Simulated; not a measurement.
# SrSi6: a trial structure relaxed, part 3 of 3

Where does this trial cell of SrSi6 go when cell and atoms are let free?

DFT PBE, scalar-relativistic, plane waves, PAW. Earlier steps stand in the parts before.

## 4. Relaxation on the finer mesh

The end of the coarse run is made exact in the group found at a tolerance of 0.06 Å and reduced to its primitive cell.

The input, input.yaml:

```yaml
crystal:
  lattice:
    - [0.0, 4.9891153293, 4.9891153293]
    - [4.9891153293, 0.0, 4.9891153293]
    - [4.9891153293, 4.9891153293, 0.0]
  atoms:
    - { symbol: Sr, position: [0.5, 0.5, 0.5] }
    - { symbol: Si, position: [0.8261305692, 0.1738694308, 0.1738694308] }
    - { symbol: Si, position: [0.1738694308, 0.8261305692, 0.8261305692] }
    - { symbol: Si, position: [0.1738694308, 0.8261305692, 0.1738694308] }
    - { symbol: Si, position: [0.8261305692, 0.1738694308, 0.8261305692] }
    - { symbol: Si, position: [0.1738694308, 0.1738694308, 0.8261305692] }
    - { symbol: Si, position: [0.8261305692, 0.8261305692, 0.1738694308] }
basis:
  ecutwfc: 420
kpoints:
  mp_grid: { grid: [6, 6, 6] }
hamiltonian:
  xc: pbe
scf:
  occupations: { method: gaussian, width: 0.02 }
output:
  forces: true
  stress: true
  eigenvalues: true
  write_density: true
  write_potential: true
  elf: true
  volumetric_format: npy
relax:
  adjacent_minimum: "off"
  f_tol: 0.01
  max_steps: 80
  cell: { stress_tol: 0.05 }
```

Started as:

```bash
> dft run input.yaml --threads 1 --pin off --max-ram 2048MiB --backend cpu --events-out ev --progress --plain --runs-dir out
```

The log of the run:

```text
Warning: RAYON_NUM_THREADS=1 ignored (pool sized by the plan → 1); use --threads N
Engine: dft, aarch64-unknown-linux-gnu
Pseudopotentials: kind: paw
Pseudopotential: Sr, paw, valence charge 10, recommended cutoff 420 eV (normal), Sr.paw
Pseudopotential: Si, paw, valence charge 4, recommended cutoff 420 eV (normal), Si.paw
Functional definition: PBE
  parameter kappa = 0.804
  parameter beta = 0.06672455060314922
  exchange = pbe_x(kappa = kappa, mu = beta*pi^2/3)
  correlation = pbe_c(beta = beta)
Crystal: 7 atoms, lattice volume = 248.371 Å³
Basis set: ecut = 420 eV, 4909 PW (Γ), exchange–correlation on 96×96×96 points (8 copies of the dense FFT grid, shifted against one another)
Bands: 24, of which v1, the nominal top of the filled ones, is band 17 counted from 1 (16 counted from 0)
Symmetry: 48 space group operations
Space group: Fm-3m (ITA 225), of the structure as read, at distance tolerance 6.3e-5 Å
k-points: 16 of 216
Non-local potential: Sr, projectors of the file, l = 0: 3, l = 1: 2, l = 2: 2
Non-local potential: Si, projectors of the file, l = 0: 2, l = 1: 2, l = 2: 2
PAW form: soft (Blöchl's): semilocal exchange-correlation on the pseudo side does not see the compensation charge
PAW one-centre angular grid: Sr, 110 points (default); XC on 64 Gauss nodes
PAW one-centre angular grid: Si, 110 points (default); XC on 64 Gauss nodes
Initial density: superposition of atomic densities (neutral atoms: chi_scale 0, normalization atom), corrected by the library's trained network
Initial wavefunctions: pseudopotential atomic-orbital guess
Functional: x = pbe(κ = 0.804, μ = 0.2195149727645171), c = pbe(β = 0.06672455060314922)
SCF iter   1: F=—  HF=-7356.967999 eV  |F-HF|=—  |Δ(HF+E_count)|=         —  Δρ=6.22e-3  dr2=2.71e-1  ethr=1.77e-3  ⟨swp⟩=11.1  Hψ=2848  notcnv=0
preconditioner: auto → Resta (q_TF=auto, 1.959 Å⁻¹)  ε∞=4.2  [insulator: Δε(μ)=1.533 eV  Ē_g=6.677 eV  σ=0.020 eV  W_gap=1.00  n_scr=26 (ndim 8)  ℏωp=12.0 eV  f_vac=0.069  D(μ)=0.00/eV (n_scr^D=0)  ε∞_Penn≈4.2]
SCF iter   2: F=—  HF=-7356.908815 eV  |F-HF|=—  |Δ(HF+E_count)|=   5.92e-2  Δρ=2.98e-3  dr2=5.25e-2  ethr=7.97e-4  ⟨swp⟩=3.0  Hψ=715  notcnv=0  defer=36
SCF iter   3: F=—  HF=-7356.900562 eV  |F-HF|=—  |Δ(HF+E_count)|=   8.25e-3  Δρ=7.99e-4  dr2=5.14e-3  ethr=1.54e-4  ⟨swp⟩=2.0  Hψ=581  notcnv=0  defer=45
SCF iter   4: F=—  HF=-7356.901284 eV  |F-HF|=—  |Δ(HF+E_count)|=   7.22e-4  Δρ=2.18e-4  dr2=3.34e-4  ethr=1.51e-5  ⟨swp⟩=2.4  Hψ=554  notcnv=0  defer=45
SCF iter   5: F=—  HF=-7356.901688 eV  |F-HF|=—  |Δ(HF+E_count)|=   4.04e-4  Δρ=5.10e-5  dr2=1.20e-5  ethr=9.81e-7  ⟨swp⟩=2.1  Hψ=596  notcnv=0  defer=45
SCF iter   6: F=—  HF=-7356.901718 eV  |F-HF|=—  |Δ(HF+E_count)|=   3.07e-5  Δρ=1.14e-5  dr2=6.48e-7  ethr=3.52e-8  ⟨swp⟩=2.0  Hψ=583  notcnv=0  defer=45
SCF iter   7: F=-7356.901722 eV  HF=-7356.901722 eV  |F-HF|=8.83e-8  |Δ(HF+E_count)|=   3.68e-6  Δρ=3.10e-6  dr2=2.65e-8  ethr=2.94e-10  ⟨swp⟩=18.6  Hψ=3847  notcnv=0
SCF 1 converged in 7 iterations: F = -7356.901722 eV  dr2 = 2.65e-8
relax step   1: F+E_penalty+E_count = -7356.90172211 eV  Δ(F+E_penalty+E_count) = +0.000e0 eV  max|allowed force component| = 8.084e-3 eV/Å  Δτ_max = 0.0000 Å  P = +0.286 GPa  Ω = 248.371 Å³  (7 SCF iters, dr2 threshold 1.00e-7 eV, accepted)
Crystal: 7 atoms, lattice volume = 251.918 Å³
Basis set: ecut = 420 eV, 4957 PW (Γ), exchange–correlation on 96×96×96 points (8 copies of the dense FFT grid, shifted against one another)
Initial density: handed on by an earlier stage of this run
Initial wavefunctions: those handed on with the density
iter 1 solved again at ethr=7.00e-6 eV; its pass at ethr=3.10e-3 eV (dr2=2.38e-3 eV) is discarded
SCF iter   1: F=—  HF=-7356.905792 eV  |F-HF|=—  |Δ(HF+E_count)|=         —  Δρ=5.71e-4  dr2=2.33e-3  ethr=7.00e-6  ⟨swp⟩=2.0  Hψ=2370  notcnv=0
preconditioner: auto → Resta (q_TF=auto, 1.954 Å⁻¹)  ε∞=4.3  [insulator: Δε(μ)=1.460 eV  Ē_g=6.599 eV  σ=0.020 eV  W_gap=1.00  n_scr=26 (ndim 8)  ℏωp=11.9 eV  f_vac=0.097  D(μ)=0.00/eV (n_scr^D=0)  ε∞_Penn≈4.3]
SCF iter   2: F=—  HF=-7356.905269 eV  |F-HF|=—  |Δ(HF+E_count)|=   5.23e-4  Δρ=3.26e-4  dr2=8.40e-4  ethr=6.85e-6  ⟨swp⟩=1.2  Hψ=388  notcnv=0
SCF iter   3: F=—  HF=-7356.905026 eV  |F-HF|=—  |Δ(HF+E_count)|=   2.43e-4  Δρ=7.16e-5  dr2=3.44e-5  ethr=2.47e-6  ⟨swp⟩=3.1  Hψ=703  notcnv=0
SCF iter   4: F=—  HF=-7356.905025 eV  |F-HF|=—  |Δ(HF+E_count)|=   5.29e-7  Δρ=1.92e-5  dr2=3.66e-6  ethr=1.01e-7  ⟨swp⟩=2.2  Hψ=600  notcnv=0
SCF iter   5: F=-7356.905029 eV  HF=-7356.905028 eV  |F-HF|=3.75e-7  |Δ(HF+E_count)|=   3.01e-6  Δρ=5.29e-6  dr2=1.53e-7  ethr=6.01e-10  ⟨swp⟩=11.7  Hψ=3566  notcnv=0
SCF 2 converged in 5 iterations: F = -7356.905029 eV  dr2 = 1.53e-7
relax step   2: F+E_penalty+E_count = -7356.90502869 eV  Δ(F+E_penalty+E_count) = -3.307e-3 eV  max|allowed force component| = 1.701e-2 eV/Å  Δτ_max = 0.0075 Å  P = +0.052 GPa  Ω = 251.918 Å³  energy of the carried Pulay correction = -1.959e-4 eV  (5 SCF iters, dr2 threshold 2.04e-7 eV, accepted)
Crystal: 7 atoms, lattice volume = 252.206 Å³
iter 1 solved again at ethr=6.06e-8 eV; its pass at ethr=3.10e-3 eV (dr2=2.06e-5 eV) is discarded
SCF iter   1: F=—  HF=-7356.905103 eV  |F-HF|=—  |Δ(HF+E_count)|=         —  Δρ=5.24e-5  dr2=2.38e-5  ethr=6.06e-8  ⟨swp⟩=2.2  Hψ=2287  notcnv=0
preconditioner: auto → Resta (q_TF=auto, 1.954 Å⁻¹)  ε∞=4.3  [insulator: Δε(μ)=1.462 eV  Ē_g=6.590 eV  σ=0.020 eV  W_gap=1.00  n_scr=26 (ndim 8)  ℏωp=11.9 eV  f_vac=0.094  D(μ)=0.00/eV (n_scr^D=0)  ε∞_Penn≈4.3]
SCF iter   2: F=—  HF=-7356.905140 eV  |F-HF|=—  |Δ(HF+E_count)|=   3.74e-5  Δρ=2.47e-5  dr2=5.95e-6  ethr=6.06e-8  ⟨swp⟩=2.9  Hψ=620  notcnv=0
SCF iter   3: F=—  HF=-7356.905074 eV  |F-HF|=—  |Δ(HF+E_count)|=   6.62e-5  Δρ=7.61e-6  dr2=6.90e-7  ethr=1.75e-8  ⟨swp⟩=2.6  Hψ=593  notcnv=0
SCF iter   4: F=—  HF=-7356.905074 eV  |F-HF|=—  |Δ(HF+E_count)|=   1.49e-7  Δρ=2.56e-6  dr2=4.43e-8  ethr=2.03e-9  ⟨swp⟩=2.4  Hψ=551  notcnv=0
SCF iter   5: F=-7356.905074 eV  HF=-7356.905074 eV  |F-HF|=3.69e-9  |Δ(HF+E_count)|=   6.55e-8  Δρ=4.65e-7  dr2=1.10e-9  ethr=5.32e-11  ⟨swp⟩=10.5  Hψ=2830  notcnv=0
SCF 3 converged in 5 iterations: F = -7356.905074 eV  dr2 = 1.10e-9
relax step   3: F+E_penalty+E_count = -7356.90507398 eV  Δ(F+E_penalty+E_count) = -4.529e-5 eV  max|allowed force component| = 2.775e-3 eV/Å  Δτ_max = 0.0001 Å  P = +0.007 GPa  Ω = 252.206 Å³  energy of the carried Pulay correction = -2.116e-4 eV  (5 SCF iters, dr2 threshold 1.81e-8 eV, accepted)
Initial wavefunctions: pseudopotential atomic-orbital guess (no wavefunctions were taken with the density)
iter 1 solved again at ethr=5.79e-7 eV; its pass at ethr=3.10e-3 eV (dr2=1.97e-4 eV) is discarded
SCF iter   1: F=—  HF=-7356.905316 eV  |F-HF|=—  |Δ(HF+E_count)|=         —  Δρ=6.21e-6  dr2=1.71e-8  ethr=5.79e-7  ⟨swp⟩=4.1  Hψ=3912  notcnv=0
eigensolver tolerance schedule: the retry pair's looser diagonalisation over-reported the residual by 11483.86 of it (diagonalisation noise at an unbounded share of the residual, at the tolerance the schedule requests for it); recorded, not acted on — ethr = c·dr2/N_el stays at c = 1.0e-1
preconditioner: auto → Resta (q_TF=auto, 1.954 Å⁻¹)  ε∞=4.3  [insulator: Δε(μ)=1.463 eV  Ē_g=6.590 eV  σ=0.020 eV  W_gap=1.00  n_scr=26 (ndim 8)  ℏωp=11.9 eV  f_vac=0.093  D(μ)=0.00/eV (n_scr^D=0)  ε∞_Penn≈4.3]
SCF iter   2: F=—  HF=-7356.905296 eV  |F-HF|=—  |Δ(HF+E_count)|=   1.98e-5  Δρ=3.19e-6  dr2=5.17e-9  ethr=5.04e-11  ⟨swp⟩=4.1  Hψ=1117  notcnv=0
SCF iter   3: F=—  HF=-7356.905297 eV  |F-HF|=—  |Δ(HF+E_count)|=   2.70e-7  Δρ=1.59e-6  dr2=9.69e-10  ethr=1.52e-11  ⟨swp⟩=2.0  Hψ=570  notcnv=0
SCF iter   4: F=—  HF=-7356.905297 eV  |F-HF|=—  |Δ(HF+E_count)|=   8.35e-8  Δρ=1.27e-7  dr2=1.04e-10  ethr=2.85e-12  ⟨swp⟩=2.3  Hψ=657  notcnv=0
SCF iter   5: F=-7356.905297 eV  HF=-7356.905297 eV  |F-HF|=1.36e-11  |Δ(HF+E_count)|=  1.97e-10  Δρ=5.57e-8  dr2=2.08e-11  ethr=1.00e-12  ⟨swp⟩=8.3  Hψ=2076  notcnv=0
SCF 4 converged in 5 iterations: F = -7356.905297 eV  dr2 = 2.08e-11
relax step   4: F+E_penalty+E_count = -7356.90529685 eV  Δ(F+E_penalty+E_count) = -2.229e-4 eV  max|allowed force component| = 2.717e-3 eV/Å  Δτ_max = 0.0000 Å  P = +0.008 GPa  Ω = 252.206 Å³  stress off target by 8.29e-3 GPa  SCF on the basis re-selected at this cell (its energy is not comparable with the rows above)  (5 SCF iters)
basis re-selected at this cell: Δ(F+E_penalty+E_count) = -2.229e-4 eV, ΔP = +0.002 GPa vs the last step (what re-selecting the basis moved, of the pressure what is left beyond the Pulay correction that the steps carried, after the strain that the cell walked since its last selection, with what the two solves' SCF thresholds leave and, on support functions, any second-order correction that the steps lacked; it is no measure of the basis error at this ecutwfc). This SCF's stress stands 8.29e-3 GPa from its target on what of the cell is left free (relax.cell.stress_tol is 5.00e-2 GPa) and its largest allowed force component is 2.72e-3 eV/Å (relax.f_tol is 1.00e-2 eV/Å): within both
SCF converged after 5 iterations
Free energy (F): -7356.905297 eV
Harris-Foulkes:  -7356.905297 eV  (|F-HF|=1.36e-11)
Internal energy: -7356.905297 eV  (E = F + TS)
E sigma→0 (E₀):  -7356.905297 eV
Fermi energy:    2.735990 eV
--- Per-component energies (eV) ---
  E_band       = -200.390291
  E_kinetic    = 476.265626
  E_local      = -1396.881327  (includes V_loc(G=0)·N_el)
  E_nonlocal   = 359.414243
  E_hartree    = 424.676037
  E_xc         = -499.889345
  E_vxc        = -435.532860  (∫ρ·V_xc dr)
  E_paw        = -5768.759429  (= ΣΔE_a)
  E_vpaw       = -53.008118  (= ΣTr[D̂ρ^β])
  E_aug_tail   = 0.000042  (compensation charges beyond the density's cutoff)
  E_ewald      = -951.731144
  E_smearing   = -0.000000  (= −TS)
  E_closure    = -0.000000  (closes the sum)
  Σ components = -7356.905297   (vs F -7356.905297, Δ=0.00e0)
--- Forces (eV/Å), atoms counted from 1 ---
  atom   1  Sr     0.00000000    -0.00000000    -0.00000000
  atom   2  Si     0.00271725     0.00000000     0.00000000
  atom   3  Si    -0.00271725    -0.00000000    -0.00000000
  atom   4  Si    -0.00000000     0.00271725    -0.00000000
  atom   5  Si     0.00000000    -0.00271725     0.00000000
  atom   6  Si    -0.00000000    -0.00000000     0.00271725
  atom   7  Si     0.00000000    -0.00000000    -0.00271725
  max |Σ_I F_I| component: 3.21e-17 eV/Å
--- Stress (GPa, compression-positive) ---
        0.008288       0.000000       0.000000
        0.000000       0.008288       0.000000
        0.000000      -0.000000       0.008288
  P = ⅓ Tr σ = 0.0083 GPa (0.083 kbar)
--- Band table (eV; the first three rows and the last of 16) ---
  k-point 0: bands = ["-32.7556", "-14.7732", "-14.7732", "-14.7732", "-9.4375", "-5.0333", "-5.0333", "-5.0333", "-1.4862", "-1.4862", "-1.2322", "-0.1395", "-0.1395", "-0.1395", "1.6892", "1.6892", "1.6892", "4.7897", "4.7897", "4.7897", "5.8579", "5.8928", "5.9586", "5.9586"]
  k-point 1: bands = ["-32.7556", "-14.7734", "-14.7732", "-14.7732", "-9.4286", "-5.0950", "-5.0446", "-5.0446", "-1.4675", "-1.4675", "-1.0626", "-0.1074", "-0.0805", "-0.0805", "1.5040", "1.7128", "1.7128", "4.3580", "4.3580", "4.8235", "5.1382", "5.9163", "5.9163", "6.0804"]
  k-point 2: bands = ["-32.7556", "-14.7740", "-14.7732", "-14.7732", "-9.4105", "-5.2107", "-5.0667", "-5.0667", "-1.4346", "-1.4346", "-0.7065", "0.0327", "0.0609", "0.0609", "1.0741", "1.7538", "1.7538", "3.7339", "3.7339", "4.2982", "4.8961", "5.9831", "5.9831", "6.6029"]
  k-point 15: bands = ["-32.7556", "-14.7737", "-14.7735", "-14.7735", "-9.3979", "-5.1665", "-5.1302", "-5.1241", "-1.8800", "-1.3703", "-0.2407", "-0.1180", "0.1712", "0.3325", "1.5325", "1.8882", "1.9854", "3.8963", "4.0222", "4.1103", "4.5264", "5.0137", "5.1644", "5.3822"]
--- Relaxed structure (3 steps of the walk, 3 accepted, 1 SCFs on fresh bases) ---
  F+E_penalty+E_count = -7356.90529685 eV   max|allowed force component| = 2.717e-3 eV/Å   (the final SCF, on the basis selected at the relaxed cell)
  cell:  # Å, volume = 252.2061 Å³
    - [1.2101508578127022e-34, 5.014664199077525, 5.014664199077525]
    - [5.014664199077525, -2.73876246768138e-34, 5.014664199077525]
    - [5.014664199077525, 5.014664199077525, -3.1846075205597437e-34]
  atoms:
    - { symbol: Sr, position: [0.5, 0.5, 0.5] }
    - { symbol: Si, position: [0.8268691487893299, 0.17313085121067007, 0.17313085121067007] }
    - { symbol: Si, position: [0.17313085121067007, 0.8268691487893299, 0.82686914878933] }
    - { symbol: Si, position: [0.17313085121067007, 0.8268691487893299, 0.17313085121067007] }
    - { symbol: Si, position: [0.8268691487893299, 0.17313085121067007, 0.82686914878933] }
    - { symbol: Si, position: [0.1731308512106701, 0.1731308512106701, 0.8268691487893299] }
    - { symbol: Si, position: [0.8268691487893299, 0.8268691487893299, 0.17313085121067007] }
```

Run time: 26 s. Hardware: 1 thread of Arm Neoverse V1, shared host; peak memory 0.47 GiB.

Relaxation path:

| step | energy from step 1 (eV/cell) | largest force component (eV/Å) | pressure (GPa) | volume (Å³) |
| --- | --- | --- | --- | --- |
| 1 | 0.0000 | 0.0081 | 0.29 | 248.37 |
| 2 | -0.0033 | 0.0170 | 0.05 | 251.92 |
| 3 | -0.0034 | 0.0028 | 0.01 | 252.21 |
| 4 | -0.0036 | 0.0027 | 0.01 | 252.21 |

Step 1 is the start. Step 4 repeats the geometry before it on a plane-wave basis chosen anew for that cell, so its energy need not be comparable with the rows above.

Lengths and angles in the start's conventional setting:

|  | before | after | change |
| --- | --- | --- | --- |
| a (Å) | 9.978 | 10.029 | +0.5 % |
| b (Å) | 9.978 | 10.029 | +0.5 % |
| c (Å) | 9.978 | 10.029 | +0.5 % |
| volume (Å³/atom) | 35.48 | 36.03 | +1.5 % |
| shortest distance (Å) | 2.454 | 2.456 | +0.1 % |
| space group (0.01 Å) | Fm-3m | Fm-3m | same |

The run keeps the 48 symmetry operations of the start, so it could not have lowered the symmetry.

Axes a, b and c in the maps are those of this run's conventional cell (a, b, c = 10.029, 10.029, 10.029 Å).

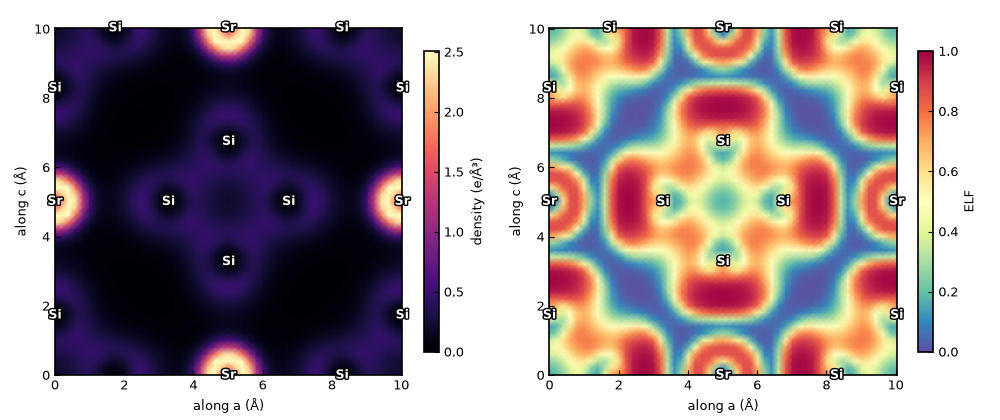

Density (left) and ELF (right) in a lattice plane of the grid's cell (edges 10.03 and 10.03 Å, at 0.000 of the third edge), which holds Sr and Si. Only atoms in the plane are labelled. Both are smooth fields of the valence electrons: close to the nuclei they are not physical.

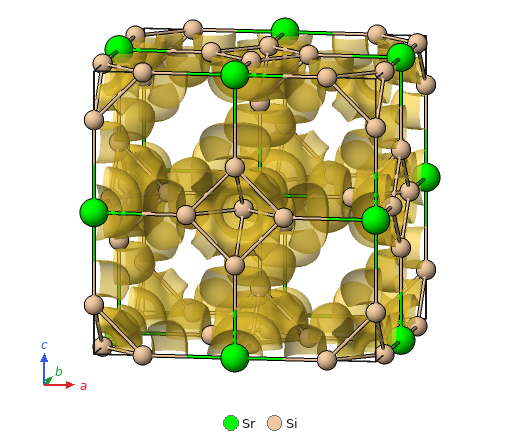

Surface of ELF = 0.71, drawn in one cell.

The highest ELF values outside the cores: 0.99 on the Si–Sr line, 1.1 Å from Si; 0.77 on the Si–Si line, 1.2 Å from Si.

## 5. Outcome

This closing draws on all 3 parts. Changes of volume or cell count from the first structure of part 1.

| quantity | value |
| --- | --- |
| symmetry at the end (tolerance 0.02 Å) | space group Fm-3m (No. 225) |
| conventional cell | a = 10.029 Å, b = 10.029 Å, c = 10.029 Å, α = 90.00°, β = 90.00°, γ = 90.00° |
| volume | 36.03 Å³/atom |
| energy over the elements | +0.31 eV/atom |
| gap on the mesh | 1.46 eV |

**Reading.** The space group Fm-3m (No. 225) is kept, and the volume per atom grows by 64.5 % from the first guess. The formation energy is positive, so the separate elements lie lower. No finished test with a distortion of lower symmetry is shown, so the end may be a saddle point. Where forces pass 15 eV/Å atoms stand far too close, the PAW spheres overlap strongly and those numbers are rough.
